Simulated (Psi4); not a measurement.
# Run report: GeBrCl$_{3}$, property calculation

- system: GeBrCl$_{3}$
- method: PBE0/def2-TZVPP, RKS, dispersion D4 (Psi4 1.11)

The geometry was optimised with PBE0/def2-TZVP.

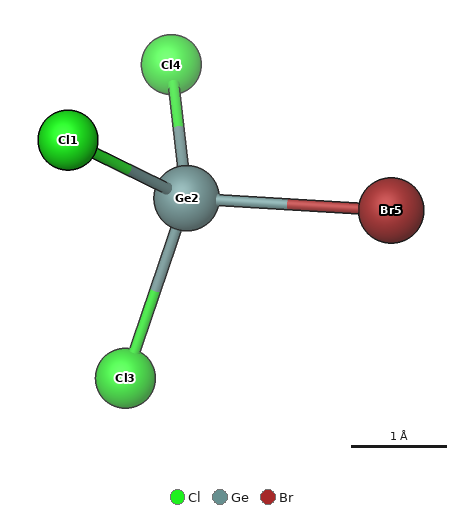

The input geometry (ball-and-stick view, seen at a tilt; atoms are numbered from 1 in the order of the input). Sticks mark near contacts. Bond lengths as drawn: Br–Ge 2.27 Å and Cl–Ge 2.12 Å.

## Summary

```csv
quantity,value
outcome,converged
total energy,−6030.979920 hartree
dispersion energy,−0.008558 hartree
basis functions,222
HOMO,−9.19 eV
LUMO,−2.42 eV
dipole moment,0.33 D
hardware,"2 threads of Intel Xeon (Granite Rapids), 64 GiB of memory available, shared host"
wall time,10 s (CPU time 27 s)
peak memory,1.7 GiB
```

## The input (run.py)
```python
import psi4

psi4.set_memory('3300 MB')
psi4.set_num_threads(2)
psi4.set_output_file('brcl3ge.out', False)

with open('brcl3ge.xyz') as f:
    atoms = ''.join(f.readlines()[2:])
molecule = psi4.geometry('0 1\n' + atoms + 'symmetry c1')

psi4.set_options({
    'scf_type': 'df',
    'dft_radial_points': 99,
    'dft_spherical_points': 590,
})

e_tot, wfn = psi4.energy("pbe0-d4/def2-TZVPP", return_wfn=True)
psi4.oeprop(wfn, "DIPOLE", "MULLIKEN_CHARGES", "LOWDIN_CHARGES", "WIBERG_LOWDIN_INDICES")
print(f'pbe0-d4/def2-TZVPP energy: {e_tot:.10f} Eh')
```

## File brcl3ge.xyz
```
5
BrCl3Ge
Cl    -0.924949    -0.272620     1.859933
Ge     0.025711    -0.034212    -0.018615
Cl     1.827243    -1.149772    -0.029432
Cl    -1.254581    -0.772089    -1.537194
Br     0.475797     2.159864    -0.385719
```

Command:
```bash
python run.py
```

## What the program printed
```
Psi4 1.11 release

   => Loading Basis Set <=

    Name: DEF2-TZVPP
    Role: ORBITAL
    Keyword: BASIS

   => PBE0-D4(BJ,EEQ)ATM: Empirical Dispersion <=

        a1 =       0.400856
        a2 =       5.029288
       alp =      16.000000
        s6 =       1.000000
        s8 =       1.200655
        s9 =       1.000000
        ga =       3.000000
        gc =       2.000000
        wf =       6.000000

         ---------------------------------------------------------
                                   SCF
                              RKS Reference
                        2 Threads,   3147 MiB Core
         ---------------------------------------------------------

  ==> Geometry <==

    Molecular point group: c1
    Full point group: C1

    Geometry (in Angstrom), charge = 0, multiplicity = 1:

       Center              X                  Y                   Z               Mass
    ------------   -----------------  -----------------  -----------------  -----------------
         CL          -1.030210054468    -0.626399985785     1.943580193636    34.968852682000
         GE          -0.079550054468    -0.387991985785     0.065032193636    73.921177761000
         CL           1.721981945532    -1.503551985785     0.054215193636    34.968852682000
         CL          -1.359842054468    -1.125868985785    -1.453546806364    34.968852682000
         BR           0.370535945532     1.806084014215    -0.302071806364    78.918337600000

  Running in c1 symmetry.

  Rotational constants: A =      0.04048  B =      0.02686  C =      0.02684 [cm^-1]
  Rotational constants: A =   1213.59703  B =    805.22054  C =    804.77126 [MHz]
  Nuclear repulsion = 1064.497317650306513

  Charge       = 0
  Multiplicity = 1
  Electrons    = 118
  Nalpha       = 59
  Nbeta        = 59

  ==> Algorithm <==

  SCF Algorithm Type is DF.
  DIIS enabled.
  MOM disabled.
  Fractional occupation disabled.
  Guess Type is SAD.
  Energy threshold   = 1.00e-06
  Density threshold  = 1.00e-06
  Integral threshold = 1.00e-12

  ==> Primary Basis <==

  Basis Set: DEF2-TZVPP
    Blend: DEF2-TZVPP
    Number of shells: 74
    Number of basis functions: 222
    Number of Cartesian functions: 254
    Spherical Harmonics?: true
    Max angular momentum: 3

  ==> DFT Potential <==

   => LibXC <=

    Version 7.1.2

   => Composite Functional: PBE0-D4BJEEQATM <=

    PBE0-d4bjeeqatm Hyb-GGA Exchange-Correlation Functional

    Deriv               =              1
    GGA                 =           TRUE
    Meta                =          FALSE

    Exchange Hybrid     =           TRUE
    MP2 Hybrid          =          FALSE

   => Exchange Functionals <=

    0.7500   Perdew, Burke & Ernzerhof

   => Exact (HF) Exchange <=

    0.2500               HF

   => Correlation Functionals <=

    1.0000   Perdew, Burke & Ernzerhof

   => LibXC Density Thresholds  <==

    XC_HYB_GGA_XC_PBEH:  1.00E-15

   => Molecular Quadrature <=

    Radial Scheme          =       TREUTLER
    Pruning Scheme         =           NONE
    Nuclear Scheme         =       TREUTLER

    Blocking Scheme        =         OCTREE
    BS radius alpha        =              1
    Pruning alpha          =              1
    Radial Points          =             99
    Spherical Points       =            590
    Total Points           =         266837
    Total Blocks           =           2061
    Max Points             =            256
    Max Functions          =            182
    Weights Tolerance      =       1.00E-15

   => Loading Basis Set <=

    Name: (DEF2-TZVPP AUX)
    Role: JKFIT
    Keyword: DF_BASIS_SCF

  ==> Integral Setup <==

  DFHelper Memory: AOs need 0.319 GiB; user supplied 1.288 GiB.
  SCF_SUBTYPE=INCORE selected. In-core MEM_DF algorithm will be used.
  Using in-core AOs.

  ==> MemDFJK: Density-Fitted J/K Matrices <==

    J tasked:                   Yes
    K tasked:                   Yes
    wK tasked:                   No
    Memory [MiB]:              1319
    Algorithm:                 Core
    Schwarz Cutoff:           1E-12
    Mask sparsity (%):      10.8108
    Fitting Condition:        1E-10

   => Auxiliary Basis Set <=

  Basis Set: (DEF2-TZVPP AUX)
    Blend: DEF2-UNIVERSAL-JKFIT
    Number of shells: 234
    Number of basis functions: 916
    Number of Cartesian functions: 1207
    Spherical Harmonics?: true
    Max angular momentum: 5

  Cached 100.0% of DFT collocation blocks in 1.017 [GiB].

  Minimum eigenvalue in the overlap matrix is 5.7066933299E-03.
  Reciprocal condition number of the overlap matrix is 1.2922529708E-03.
    Using symmetric orthogonalization.

  ==> Pre-Iterations <==

  SCF Guess: Superposition of Atomic Densities via on-the-fly atomic UHF (no occupation information).

   -------------------------
    Irrep   Nso     Nmo
   -------------------------
     A        222     222
   -------------------------
    Total     222     222
   -------------------------

  ==> Iterations <==

                           Total Energy        Delta E     RMS |[F,P]|

   @DF-RKS iter SAD: -6026.38272260191479   -6.02638e+03   0.00000e+00
   @DF-RKS iter   1: -6029.28635256722282   -2.90363e+00   1.50742e-02 ADIIS/DIIS
   @DF-RKS iter   2: -6026.52023768361778    2.76611e+00   2.58195e-02 ADIIS/DIIS
   @DF-RKS iter   3: -6030.94682949471280   -4.42659e+00   2.13047e-03 ADIIS/DIIS
   @DF-RKS iter   4: -6030.96054171533615   -1.37122e-02   1.19135e-03 ADIIS/DIIS
   @DF-RKS iter   5: -6030.97848113101645   -1.79394e-02   2.25925e-04 ADIIS/DIIS
   @DF-RKS iter   6: -6030.97989131012127   -1.41018e-03   3.85256e-05 DIIS
   @DF-RKS iter   7: -6030.97991713139618   -2.58213e-05   1.10574e-05 DIIS
   @DF-RKS iter   8: -6030.97992012624036   -2.99484e-06   2.81024e-06 DIIS
   @DF-RKS iter   9: -6030.97992032366074   -1.97420e-07   4.79183e-07 DIIS
  Energy and wave function converged.

  ==> Post-Iterations <==

   Electrons on quadrature grid:
      Ntotal   =  118.0000003240 ; deviation = 3.240e-07

    Orbital Energies [Eh]
    ---------------------

    Doubly Occupied:

       1A   -483.288709     2A   -399.215861     3A   -101.730308
       4A   -101.730297     5A   -101.730273     6A    -62.688972
       7A    -56.462064     8A    -56.459324     9A    -56.459323
      10A    -50.027242    11A    -44.508474    12A    -44.508361
      13A    -44.508358    14A     -9.556873    15A     -9.556859
      16A     -9.556838    17A     -8.807968    18A     -7.289520
      19A     -7.289508    20A     -7.289486    21A     -7.283224
      22A     -7.283220    23A     -7.283209    24A     -7.283208
      25A     -7.283190    26A     -7.283186    27A     -6.617405
      28A     -6.608529    29A     -6.608526    30A     -6.398350
      31A     -4.553206    32A     -4.553026    33A     -4.553019
      34A     -2.703349    35A     -2.700674    36A     -2.700673
      37A     -2.693441    38A     -2.693440    39A     -1.350500
      40A     -1.350499    41A     -1.349844    42A     -1.347424
      43A     -1.347414    44A     -0.902553    45A     -0.862487
      46A     -0.862449    47A     -0.821245    48A     -0.579195
      49A     -0.452617    50A     -0.452563    51A     -0.442805
      52A     -0.379890    53A     -0.379830    54A     -0.366507
      55A     -0.366461    56A     -0.365696    57A     -0.353498
      58A     -0.337830    59A     -0.337798

    Virtual:

      60A     -0.088859    61A      0.004910    62A      0.005779
      63A      0.005941    64A      0.145462    65A      0.162138
      66A      0.166774    67A      0.166786    68A      0.181099
      69A      0.181119    70A      0.198583    71A      0.218312
      72A      0.218378    73A      0.254759    74A      0.254777
      75A      0.268404    76A      0.270455    77A      0.270475
      78A      0.305361    79A      0.319221    80A      0.319235
      81A      0.339865    82A      0.339946    83A      0.341589
      84A      0.342473    85A      0.355712    86A      0.355796
      87A      0.400758    88A      0.413035    89A      0.413127
      90A      0.480311    91A      0.480583    92A      0.509347
      93A      0.511867    94A      0.538208    95A      0.538351
      96A      0.592201    97A      0.608282    98A      0.608369
      99A      0.630774   100A      0.648538   101A      0.653600
     102A      0.653641   103A      0.772496   104A      0.772798
     105A      0.898975   106A      0.899179   107A      0.924764
     108A      0.989370   109A      1.026853   110A      1.027086
     111A      1.067195   112A      1.099896   113A      1.099934
     114A      1.120068   115A      1.120210   116A      1.144676
     117A      1.205449   118A      1.216843   119A      1.217009
     120A      1.279675   121A      1.356309   122A      1.356331
     123A      1.442297   124A      1.442329   125A      1.509623
     126A      1.509893   127A      1.545156   128A      1.567095
     129A      1.567146   130A      1.597788   131A      1.597819
     132A      1.628071   133A      1.727978   134A      1.728981
     135A      1.729021   136A      1.759399   137A      1.759421
     138A      1.775662   139A      1.775822   140A      1.796796
     141A      1.831255   142A      1.831448   143A      1.832350
     144A      1.882882   145A      1.893091   146A      1.893242
     147A      1.920660   148A      1.944801   149A      1.944946
     150A      1.974984   151A      2.043283   152A      2.066887
     153A      2.066891   154A      2.067253   155A      2.067259
     156A      2.067465   157A      2.077458   158A      2.109285
     159A      2.109365   160A      2.129532   161A      2.129804
     162A      2.191465   163A      2.192872   164A      2.192963
     165A      2.201816   166A      2.240305   167A      2.240351
     168A      2.255948   169A      2.264662   170A      2.310766
     171A      2.311170   172A      2.330108   173A      2.356663
     174A      2.356970   175A      2.438627   176A      2.439073
     177A      2.505536   178A      2.589171   179A      2.773183
     180A      2.773307   181A      2.850613   182A      2.850891
     183A      2.908016   184A      2.908389   185A      2.924456
     186A      3.992856   187A      4.012360   188A      4.012369
     189A      4.127733   190A      4.127791   191A      4.739538
     192A      4.752204   193A      4.752516   194A      5.639990
     195A      7.516045   196A      8.042301   197A      8.042358
     198A      8.043730   199A      8.070734   200A      8.070840
     201A      8.089136   202A      8.101214   203A      8.135640
     204A      8.135699   205A      8.168225   206A      8.168380
     207A      8.168411   208A      8.175612   209A      8.240237
     210A      8.240487   211A     10.744124   212A     10.744374
     213A     10.747942   214A     10.748221   215A     10.748316
     216A     10.750492   217A     11.006204   218A     11.065338
     219A     11.065419   220A     25.153777   221A     25.164054
     222A     25.164615

    Final Occupation by Irrep:
              A
    DOCC [    59 ]
    NA   [    59 ]
    NB   [    59 ]

  @DF-RKS Final Energy: -6030.97992032366074

   => Energetics <=

    Nuclear Repulsion Energy =           1064.4973176503065133
    One-Electron Energy =              -10506.8966007737562904
    Two-Electron Energy =                3603.2816889732221171
    DFT Exchange-Correlation Energy =    -191.8537681803899204
    Empirical Dispersion Energy =          -0.0085579930428218
    VV10 Nonlocal Energy =                  0.0000000000000000
    Total Energy =                      -6030.9799203236607354

Computation Completed

Properties will be evaluated at   0.000000,   0.000000,   0.000000 [a0]

Properties computed using the SCF density matrix

 Multipole Moments:

 ------------------------------------------------------------------------------------
     Multipole            Electronic (a.u.)      Nuclear  (a.u.)        Total (a.u.)
 ------------------------------------------------------------------------------------

 L = 1.  Multiply by 2.5417464519 to convert [e a0] to [Debye]
 Dipole X            :          1.7912244           -1.7650730            0.0261513
 Dipole Y            :          8.7286330           -8.6015785            0.1270545
 Dipole Z            :         -1.4584419            1.4375956           -0.0208463
 Magnitude           :                                                    0.1313823

 ------------------------------------------------------------------------------------

	total time  =          9 seconds =       0.15 minutes

Properties will be evaluated at   0.000000,   0.000000,   0.000000 [a0]
OEProp: No title given, name of density matrix used for the following properties is 'SCF density'

 Multipole Moments:

 ------------------------------------------------------------------------------------
     Multipole            Electronic (a.u.)      Nuclear  (a.u.)        Total (a.u.)
 ------------------------------------------------------------------------------------

 L = 1.  Multiply by 2.5417464519 to convert [e a0] to [Debye]
 Dipole X            :          1.7912244           -1.7650730            0.0261513
 Dipole Y            :          8.7286330           -8.6015785            0.1270545
 Dipole Z            :         -1.4584419            1.4375956           -0.0208463
 Magnitude           :                                                    0.1313823

 ------------------------------------------------------------------------------------
  Mulliken Charges: (a.u.)
   Center  Symbol    Alpha    Beta     Spin     Total
       1    CL     8.61632  8.61632  0.00000 -0.23265
       2    GE    15.54566 15.54566  0.00000  0.90867
       3    CL     8.61636  8.61636  0.00000 -0.23272
       4    CL     8.61636  8.61636  0.00000 -0.23271
       5    BR    17.60530 17.60530  0.00000 -0.21060

   Total alpha = 59.00000, Total beta = 59.00000, Total charge =  0.00000

  Lowdin Charges: (a.u.)
   Center  Symbol    Alpha    Beta     Spin     Total
       1    CL     8.41185  8.41185  0.00000  0.17629
       2    GE    16.34668 16.34668  0.00000 -0.69337
       3    CL     8.41192  8.41192  0.00000  0.17616
       4    CL     8.41189  8.41189  0.00000  0.17622
       5    BR    17.41765 17.41765  0.00000  0.16470

  Total alpha = 59.00000, Total beta = 59.00000, Total charge =  0.00000

  Wiberg Bond Indices using Orthogonal Lowdin Orbitals:

  Irrep: 1 Size: 5 x 5

                 1                   2                   3                   4                   5

    1     0.00000000000000     1.74228721249978     0.06866395590670     0.06881372722308     0.08121682908862
    2     1.74228721249978     0.00000000000000     1.74203869284381     1.74215777160702     1.71738756955752
    3     0.06866395590670     1.74203869284381     0.00000000000000     0.06865460852710     0.08139995970477
    4     0.06881372722308     1.74215777160702     0.06865460852710     0.00000000000000     0.08127289731252
    5     0.08121682908862     1.71738756955752     0.08139995970477     0.08127289731252     0.00000000000000

  Atomic Valences:

 #  #
 Irrep: 1
      1:    1.960981724718183
      2:    6.943871246508131
      3:    1.960757216982381
      4:    1.960899004669719
      5:    1.961277255663431
```

## Standard output
```
pbe0-d4/def2-TZVPP energy: -6030.9799203237 Eh
```

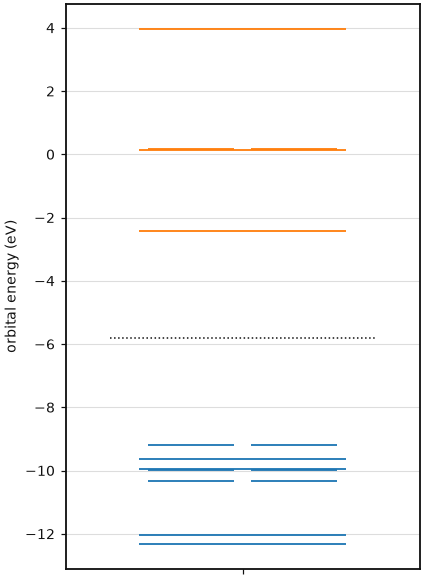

Orbital energies near the frontier; the dotted line parts filled from empty levels, and levels within 0.02 eV of each other stand side by side. Highest filled −9.19 eV, lowest empty −2.42 eV, 6.77 eV apart.

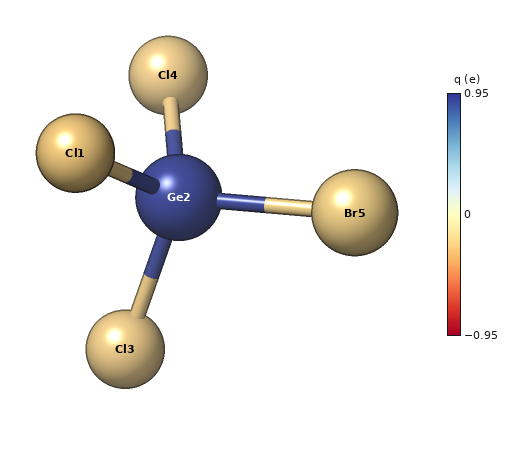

Mulliken charges, as the colour of each atom (ball-and-stick view, seen at a tilt; atoms are numbered from 1 in the order of the input). By element: Cl −0.23, Ge +0.91 and Br −0.21 e.
